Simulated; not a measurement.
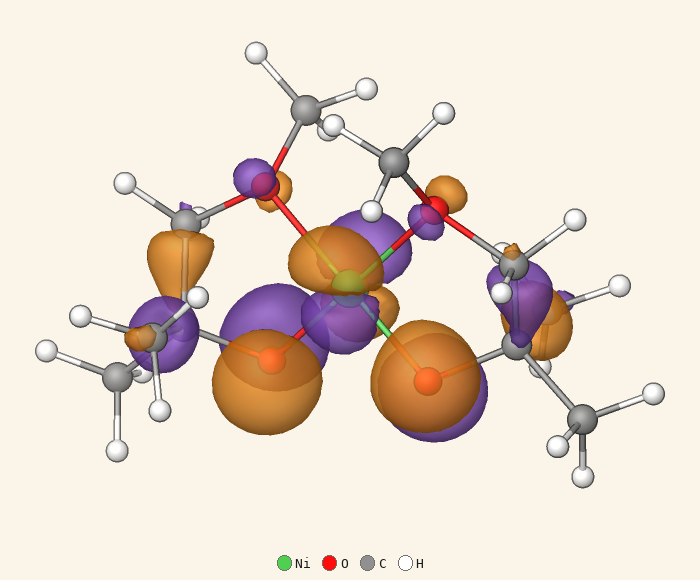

C₁₀H₂₂NiO₄. The HOMO−1 at ±0.1 Å⁻³ᐟ² (orange and purple are the two phases), seen at a tilt.

Geometry: r2SCAN-D4/def2-SVP.

All numbers below come from an electronic-structure code, RKS PBE0-D4/def2-TZVP.

```xyz
37

Ni    0.0872   -0.0873   -0.0011
O     1.8493   -0.0710    0.3880
C     2.3491    1.1751    0.0171
C     2.2912    1.3783   -1.5080
C     3.7915    1.2855    0.5154
C     1.4782    2.2183    0.7294
O     0.1066    1.8238    0.4560
C    -0.8035    2.2139    1.4780
H     2.8147    0.5412   -1.9932
H     1.2442    1.3596   -1.8549
H     2.7529    2.3290   -1.8262
H     4.3991    0.5202    0.0100
H     3.8288    1.0851    1.5971
H     4.2287    2.2769    0.3108
H     1.6112    3.2633    0.3933
H     1.6469    2.1465    1.8184
H    -1.7964    1.8396    1.1961
H    -0.8253    3.3140    1.5625
H    -0.5106    1.7740    2.4474
O     0.0660   -1.8455   -0.4074
C    -1.1766   -2.3483   -0.0285
C    -1.3641   -2.3047    1.4991
C    -1.2929   -3.7858   -0.5394
C    -2.2265   -1.4701   -0.7217
O    -1.8284   -0.1013   -0.4395
C    -2.2276    0.8184   -1.4492
H    -0.5222   -2.8330    1.9707
H    -1.3414   -1.2610    1.8558
H    -2.3117   -2.7691    1.8227
H    -0.5228   -4.3985   -0.0476
H    -1.1035   -3.8129   -1.6234
H    -2.2824   -4.2243   -0.3289
H    -3.2680   -1.6058   -0.3761
H    -2.1661   -1.6285   -1.8129
H    -1.8500    1.8085   -1.1616
H    -3.3285    0.8417   -1.5229
H    -1.7972    0.5343   -2.4254
```

What is the character of this orbital?

Answer. It lies mainly on Ni1 (about 30 %), O2 (about 25 %) and O20 (about 25 %). Its energy is −5.86 eV.

The PBE0-D4/def2-TZVP single point behind this (37 atoms in its input) needed 3.9 s of wall time on one NVIDIA H100 GPU, with 2 threads of AMD EPYC 7R13. Launch command: `dft run in.yaml --threads 2 --pin off --events-out ev --progress --plain --max-ram 22528MiB --backend cuda --devices 0, --max-vram 18GiB`. The host and GPU were shared, so the time is rough. The program was a development build.
